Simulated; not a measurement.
# Simulated STM of Cu(100)-(2x1)-P, top site, part 3 of 3

Wanted: filled- and empty-state images of Cu(100)-(2x1)-P, top site.

Plane-wave DFT, PBE-D3(BJ), built-in PAW (the session's first sound run).

So far, work function, upper face (eV): step 2 (relaxing the slab, PBE D3(BJ)) 5.08; step 3 (images and spectra, PBE D3(BJ)) 5.12; step 4 (another functional: hamiltonian.xc = "lda") 5.31.

### Step 5. Another functional: hamiltonian.xc = "r2scan"

This step: plane-wave DFT, r2SCAN, built-in PAW; Tersoff-Hamann images, but for the change named below.

The geometry is kept and the functional is r2SCAN; other changes against the main runs: but for the change named below files, cutoff 420 → 500 and no dispersion term, which doesn't act on the electrons.

File input.yaml:

```yaml
crystal:
  lattice:
    - [5.1053109602, 0.0, 0.0]
    - [0.0, 2.5526554801, 0.0]
    - [0.0, 0.0, 24.8523313275]
  atoms:
    - { symbol: Cu, position: [0.25, 0.5, 0.3420202269] }
    - { symbol: Cu, position: [0.75, 0.5, 0.3420202269] }
    - { symbol: Cu, position: [0.0, 0.0, 0.414649228] }
    - { symbol: Cu, position: [0.5, 0.0, 0.414649228] }
    - { symbol: Cu, position: [0.2565132004, 0.5, 0.4861073795] }
    - { symbol: Cu, position: [0.7434867996, 0.5, 0.4861073795] }
    - { symbol: Cu, position: [0.0, 0.0, 0.5541114648] }
    - { symbol: Cu, position: [0.5, 0.0, 0.5622102158] }
    - { symbol: P, position: [0.0, 0.0, 0.6411683925] }
kpoints:
  mp_grid: { grid: [12, 24, 1] }
hamiltonian:
  xc: r2scan
scf:
  occupations: { method: fermi_dirac, width: 0.05 }
  convergence: { dr2_threshold: 1.0e-09 }
  n_extra_bands: 20
efield:
  axis: 3
  dipole_correction: true
  ramp_position: 0.97
  ramp_width: 0.06
output:
  band_densities: [{ e_range: [-1.0, 0] }, { e_range: [0, 1.0] }]
  write_potential: true
  write_density: true
  volumetric_format: npy
```

Run with:

```bash
$ dft run input.yaml --threads 4 --pin off --max-ram 6144MiB --backend cpu --events-out ev --progress --plain --runs-dir out
```

Numbers of over 12 decimals in the logs are rounded to 6 here.

The program printed:

```text
[...]
Crystal: 9 atoms, lattice volume = 323.878 Å³
Basis set: ecut = 500 eV, 8273 PW (Γ), exchange–correlation on 160×80×768 points (64 copies of the dense FFT grid, shifted against one another)
Bands: 99, of which v1, the nominal top of the filled ones, is band 79 counted from 1 (78 counted from 0)
Symmetry: 4 space group operations
[...]
k-points: 91 of 288
[...]
SCF iter   1: F=—  HF=-53805.940705 eV  |F-HF|=—  |Δ(HF+E_count)|=         —  Δρ=2.61e-2  dr2=3.04e0  dr2_τ=1.18e-2  ethr=1.77e-3  p=-0.058 e·Å  D=-3.24e-2 V/Å  ΔV_dip=0.81 eV  dr2_dipole=6.03e-1  V_vac-E_F(+/−)=5.46/4.65 eV  ⟨swp⟩=8.3  Hψ=41002  notcnv=0  defer=780
[...]
SCF iter  19: F=-53805.730374 eV  HF=-53805.730374 eV  |F-HF|=5.31e-10  |Δ(HF+E_count)|=  8.73e-11  Δρ=2.03e-7  dr2=1.41e-10  dr2_τ=4.62e-13  ethr=1.00e-12  p=-0.054 e·Å  D=-3.01e-2 V/Å  ΔV_dip=0.75 eV  dr2_dipole=3.66e-13  V_vac-E_F(+/−)=5.27/4.52 eV  ⟨swp⟩=4.8  Hψ=25019  notcnv=0
SCF 1 converged in 19 iterations: F = -53805.730374 eV  dr2 = 1.41e-10
[...]
SCF converged after 19 iterations
an eigenvalue changed by more than its tolerance at an iteration that met the thresholds in force, so the SCF went on 2 times, its first undamped step at iteration 15: the last check found none over its tolerance
Free energy (F): -53805.730374 eV
[...]
Internal energy: -53805.705748 eV  (E = F + TS)
E sigma→0 (E₀):  -53805.718061 eV
Entropy (-TS):   -0.024626 eV (-2.736 meV/atom)
Fermi energy:    2.092916 eV
Dipole field:    D = -0.030130 V/Å  (p = -0.053929 e·Å, saw-weighted, corrected)
Work function:   Φ+ = 5.2655 eV   Φ− = 4.5167 eV
[...]
--- Band table (eV; the first three rows and the last of 91) ---
  k-point 0: bands = [... 75 lower, 0.5382, 0.5392, 0.6577, 1.5588, 1.7470, 2.0225, 2.5310, 2.8159, ... 16 higher]
  k-point 1: bands = [... 75 lower, 0.5343, 0.5671, 0.7737, 1.6280, 1.7968, 2.0900, 2.6031, 2.8688, ... 16 higher]
  k-point 2: bands = [... 75 lower, 0.5328, 0.6264, 0.9981, 1.7830, 1.9340, 2.3000, 2.8003, 3.0258, ... 16 higher]
  k-point 90: bands = [... 75 lower, 2.4736, 2.7859, 2.8144, 3.0082, 3.1347, 3.9799, 4.0340, 4.1824, ... 16 higher]
--- Band densities, each state counted as filled ---
  window                                       electrons  max residual (eV)  cut levels
  e_range: [-1, 0]                              3.284722             2.3e-6           0
  e_range: [0, 1]                               3.229167             4.0e-4           0
```

Run time: 4.3 min. Hardware: 4 threads of Intel Xeon Platinum 8259CL at 2.50GHz (Skylake/Cascade Lake), shared host; peak memory 4.2 GiB; 17 min of CPU time.

Numbers from this step:

| Quantity | Value |
| --- | --- |
| energy at zero smearing | -53805.7181 eV |
| work function, upper face | 5.266 eV |
| work function, lower face | 4.517 eV |
| dipole along the normal | -0.05393 e·Å |
| decay constant at -1 V | 1.410 Å⁻¹ |
| decay constant at +1 V | 1.287 Å⁻¹ |
| step between the vacuum levels | 0.7488 eV |

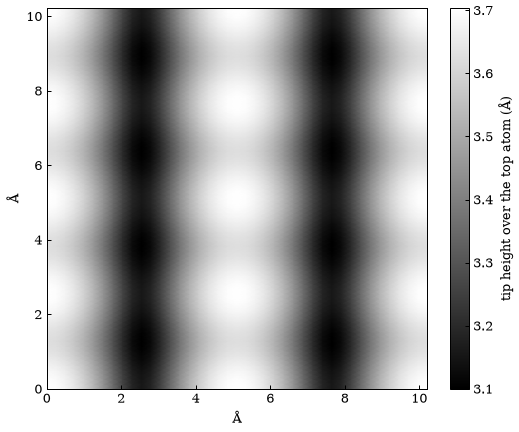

Tip height over the top atom over a1 and a2. Constant current at the density 1.431e-05 e/Å^3, sample bias -1 V. The cell is repeated, with its origin at the lower left corner.

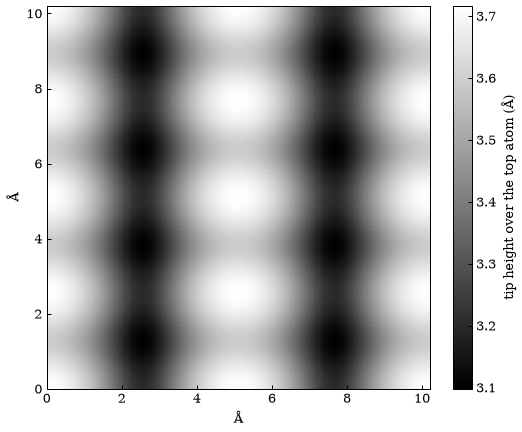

Tip height over the top atom over a1 and a2. Constant current at the density 2.333e-05 e/Å^3, sample bias +1 V. The cell is repeated, with its origin at the lower left corner.

The work function comes to 5.27 eV, +0.14 eV from the first level.

### Step 6. A changed input

This step: plane-wave DFT, PBE-D3(BJ), built-in PAW; Tersoff-Hamann images.

A run with a changed input: it repeats the earlier run that gave the images with kpoints.mp_grid.grid from [12, 24, 1] to [3, 6, 1]; its output block differs too.

Edit input.yaml of step 5 so:

```diff
@@ -16,5 +16,6 @@
 kpoints:
-  mp_grid: { grid: [12, 24, 1] }
+  mp_grid: { grid: [3, 6, 1] }
 hamiltonian:
-  xc: r2scan
+  xc: pbe
+  dispersion: d3bj
 scf:
```

The program printed:

```text
[...]
Crystal: 9 atoms, lattice volume = 323.878 Å³
Basis set: ecut = 420 eV, 6363 PW (Γ)
Bands: 99, of which v1, the nominal top of the filled ones, is band 79 counted from 1 (78 counted from 0)
Symmetry: 4 space group operations
[...]
k-points: 8 of 18
[...]
SCF iter   1: F=—  HF=-53757.848617 eV  |F-HF|=—  |Δ(HF+E_count)|=         —  Δρ=3.13e-3  dr2=2.36e-1  ethr=1.77e-3  p=-0.058 e·Å  D=-3.24e-2 V/Å  ΔV_dip=0.81 eV  dr2_dipole=5.79e-2  V_vac-E_F(+/−)=5.21/4.41 eV  ⟨swp⟩=8.5  Hψ=3665  notcnv=0  defer=54
[...]
SCF iter  14: F=-53757.839970 eV  HF=-53757.839970 eV  |F-HF|=9.46e-11  |Δ(HF+E_count)|=   1.85e-8  Δρ=4.72e-7  dr2=4.78e-10  ethr=1.00e-12  p=-0.044 e·Å  D=-2.45e-2 V/Å  ΔV_dip=0.61 eV  dr2_dipole=1.05e-11  V_vac-E_F(+/−)=5.24/4.63 eV  ⟨swp⟩=15.1  Hψ=3500  notcnv=0
SCF 1 converged in 14 iterations: F = -53757.839970 eV  dr2 = 4.78e-10
[...]
SCF converged after 14 iterations
Free energy (F): -53757.839970 eV
[...]
Internal energy: -53757.795395 eV  (E = F + TS)
E sigma→0 (E₀):  -53757.817682 eV
Entropy (-TS):   -0.044575 eV (-4.953 meV/atom)
Fermi energy:    2.127356 eV
Dipole field:    D = -0.024496 V/Å  (p = -0.043845 e·Å, saw-weighted, corrected)
Work function:   Φ+ = 5.2399 eV   Φ− = 4.6312 eV
[...]
--- Band table (eV; the first three rows and the last of 8) ---
  k-point 0: bands = [... 75 lower, 0.6648, 0.6806, 0.7784, 1.5924, 1.7765, 2.0851, 2.5358, 2.8170, ... 16 higher]
  k-point 1: bands = [... 75 lower, 0.6431, 1.0587, 1.6457, 2.1717, 2.3757, 3.0533, 3.4212, 3.5753, ... 16 higher]
  k-point 2: bands = [... 75 lower, 1.1790, 1.3302, 2.1583, 2.8849, 3.3852, 3.5986, 4.7038, 5.2984, ... 16 higher]
  k-point 7: bands = [... 75 lower, 2.2993, 2.7002, 2.8734, 3.0238, 3.1882, 3.3669, 3.6846, 4.9317, ... 16 higher]
--- Band densities, each state counted as filled ---
  window                                       electrons  max residual (eV)  cut levels
  e_range: [-1, 0]                              3.777778             2.8e-6           0
  e_range: [0, 1]                               3.333333             4.4e-4           0
```

Run time: 11 s. Hardware: 4 threads; peak memory 1 GiB.

```
                                    quantity  this run  earlier run  difference
              work function, upper face (eV)     5.240        5.124        0.12
              work function, lower face (eV)     4.631        4.513        0.12
               dipole along the normal (e·Å)  -0.04384     -0.04398      1.4e-4
                decay constant at -1 V (Å⁻¹)     1.369        1.366      0.0025
corrugation at -1 V, setpoint from 3.5 Å (Å)    0.6827       0.5969       0.086
                decay constant at +1 V (Å⁻¹)     1.268        1.233       0.035
corrugation at +1 V, setpoint from 3.5 Å (Å)    0.4868       0.6296       -0.14
```

What moves beyond 0.01 in its unit (for the dipole 0.5 % and 5e-5 e·Å, for corrugations under 0.1 Å a tenth of their size): corrugation at +1 V, setpoint from 3.5 Å (-0.143 Å), work function, lower face (+0.118 eV), work function, upper face (+0.116 eV), corrugation at -1 V, setpoint from 3.5 Å (+0.0859 Å) and decay constant at +1 V (+0.0352 Å⁻¹).

The change shows in the results, which are not taken further.

### Step 7. The same run with other settings: scf.eigensolver.kind = "davidson" and scf.n_extra_bands = 4

Another changed input: it repeats the earlier run that gave the images with scf.eigensolver.kind to davidson and scf.n_extra_bands from 20 to 4; its output block differs too.

Edit input.yaml of step 6 so:

```diff
@@ -16,3 +16,3 @@
 kpoints:
-  mp_grid: { grid: [3, 6, 1] }
+  mp_grid: { grid: [12, 24, 1] }
 hamiltonian:
@@ -23,3 +23,4 @@
   convergence: { dr2_threshold: 1.0e-09 }
-  n_extra_bands: 20
+  n_extra_bands: 4
+  eigensolver: { kind: davidson }
 efield:
```

The program printed:

```text
[...]
Crystal: 9 atoms, lattice volume = 323.878 Å³
Basis set: ecut = 420 eV, 6363 PW (Γ)
Bands: 83, of which v1, the nominal top of the filled ones, is band 79 counted from 1 (78 counted from 0)
Symmetry: 4 space group operations
[...]
k-points: 91 of 288
[...]
SCF iter   1: F=—  HF=-53757.933145 eV  |F-HF|=—  |Δ(HF+E_count)|=         —  Δρ=2.71e-3  dr2=4.12e-1  ethr=1.77e-3  p=-0.058 e·Å  D=-3.24e-2 V/Å  ΔV_dip=0.81 eV  dr2_dipole=1.91e-1  V_vac-E_F(+/−)=5.20/4.39 eV  ⟨swp⟩=10.4  Hψ=34093  notcnv=0  reapply=2
[...]
SCF iter  14: F=-53757.922122 eV  HF=-53757.922122 eV  |F-HF|=3.49e-10  |Δ(HF+E_count)|=   1.26e-9  Δρ=1.71e-7  dr2=2.03e-10  ethr=4.08e-12 (applied; sched 1.00e-12)  p=-0.044 e·Å  D=-2.46e-2 V/Å  ΔV_dip=0.61 eV  dr2_dipole=5.68e-11  V_vac-E_F(+/−)=5.12/4.51 eV  ⟨swp⟩=2.0  Hψ=14769  notcnv=0
SCF 1 converged in 14 iterations: F = -53757.922122 eV  dr2 = 2.03e-10
[...]
NSCF: frozen V_eff on 91 k-points
efield: sawtooth ramp at fractional position 0.9700 (kept from the solve that this one continues, or follows in the run), width 0.0600; the density the first Hamiltonian is built on has a dipole p = -0.044 e·Å; the dipole correction subtracts the counter field D = -2.46e-2 V/Å, which shifts the + side's vacuum level by +0.61 eV against the − side's; the planar-averaged density in the ramp window peaks in size at 1.5e-5 e/Å³
[...]
SCF converged after 14 iterations
Free energy (F): -53757.922122 eV
[...]
Internal energy: -53757.896289 eV  (E = F + TS)
E sigma→0 (E₀):  -53757.909205 eV
Entropy (-TS):   -0.025833 eV (-2.870 meV/atom)
Fermi energy:    2.205074 eV
Dipole field:    D = -0.024579 V/Å  (p = -0.043993 e·Å, saw-weighted, corrected)
Work function:   Φ+ = 5.1239 eV   Φ− = 4.5130 eV
[...]
--- Band table (eV; the first three rows and the last of 91) ---
  k-point 0: bands = [... 75 lower, 0.7502, 0.7596, 0.8195, 1.7038, 1.8801, 2.1568, 2.5739, 2.8722]
  k-point 1: bands = [... 75 lower, 0.7530, 0.7803, 0.9354, 1.7713, 1.9279, 2.2221, 2.6426, 2.9231]
  k-point 2: bands = [... 75 lower, 0.7470, 0.8397, 1.1536, 1.9203, 2.0589, 2.4248, 2.8302, 3.0745]
  k-point 90: bands = [... 75 lower, 2.5735, 2.8558, 2.8832, 3.0863, 3.2046, 3.9953, 4.0410, 4.2282]
--- Band densities, each state counted as filled ---
  window                                       electrons  max residual (eV)  cut levels
  e_range: [-1, 0]                              3.395833             5.5e-6           0
  e_range: [0, 1]                               3.555556             5.2e-6           0
```

It took 3.1 min on 4 threads; peak memory 2.9 GiB.

This step gave:

| Item | Value |
| --- | --- |
| energy at zero smearing | -53757.9092 eV |
| work function, upper face | 5.124 eV |
| work function, lower face | 4.513 eV |
| dipole along the normal | -0.04399 e·Å |
| decay constant at -1 V | 1.366 Å⁻¹ |
| decay constant at +1 V | 1.233 Å⁻¹ |
| step between the vacuum levels | 0.6109 eV |

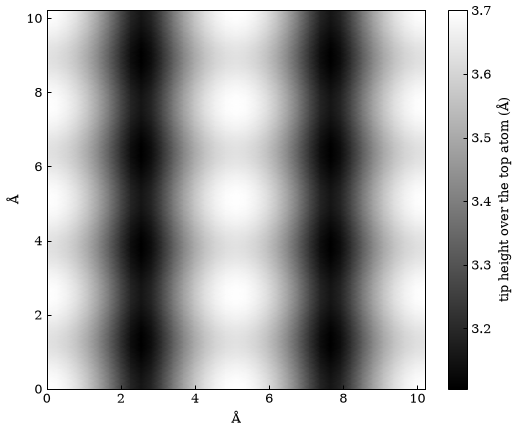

Tip height over the top atom over a1 and a2. Constant current at the density 1.852e-05 e/Å^3, sample bias -1 V. The cell is repeated, with its origin at the lower left corner.

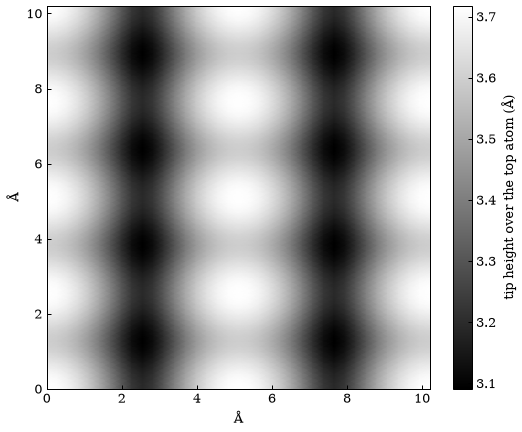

Tip height over the top atom over a1 and a2. Constant current at the density 3.370e-05 e/Å^3, sample bias +1 V. The cell is repeated, with its origin at the lower left corner.

```
                                    quantity  this run  earlier run  difference
              work function, upper face (eV)     5.124        5.124      8.6e-5
              work function, lower face (eV)     4.513        4.513     -5.6e-5
               dipole along the normal (e·Å)  -0.04399     -0.04398     -1.0e-5
                decay constant at -1 V (Å⁻¹)     1.366        1.366     -1.9e-6
corrugation at -1 V, setpoint from 3.5 Å (Å)    0.5969       0.5969     -2.6e-9
                decay constant at +1 V (Å⁻¹)     1.233        1.233     -1.5e-6
corrugation at +1 V, setpoint from 3.5 Å (Å)    0.6296       0.6296     -2.9e-6
```

Nothing in the table moves by 0.01 in its unit (for the dipole 0.5 % and 5e-5 e·Å). The run took 14 SCF cycles against 12.

### Step 8. Summary of results

| Property | Result |
| --- | --- |
| work function | 5.12 eV |
| filled states, sample bias -0.3 V, setpoint the mean density at 3.5 Å | corrugation 0.66 Å, highest over P |
| filled states, sample bias -1 V, setpoint the mean density at 3.5 Å | corrugation 0.60 Å, highest over P |
| filled states, sample bias -2 V, setpoint the mean density at 3.5 Å | corrugation 0.57 Å, highest over P |
| empty states, sample bias +0.3 V, setpoint the mean density at 3.5 Å | corrugation 0.75 Å, highest over P |
| empty states, sample bias +1 V, setpoint the mean density at 3.5 Å | corrugation 0.63 Å, highest over P |
| empty states, sample bias +2 V, setpoint the mean density at 3.5 Å | corrugation 0.56 Å, highest over P |

**Reading.** The bright spots lie over P in the filled states and over P in the empty states, with corrugations from 0.56 to 0.75 Å. Between 3 and 5 Å the density falls as exp(−2κz) with κ from 1.14 to 1.38 Å⁻¹, so the current drops by a factor of 9.8 to 16 per ångström. The Tersoff-Hamann model takes an s-wave tip and leaves out forces between tip and sample. The in-plane cell was held at the value typed in, not relaxed.

[Logs are printed without paths, hosts, clocks, repeated set-up lines and the standing remarks that a program may print on its own settings, such as how far it seeks lower states.]

[Hosts, paths, dates, database ids (printed as entryN), source tags and the programs' standing remarks are cut or masked in the printed files.]
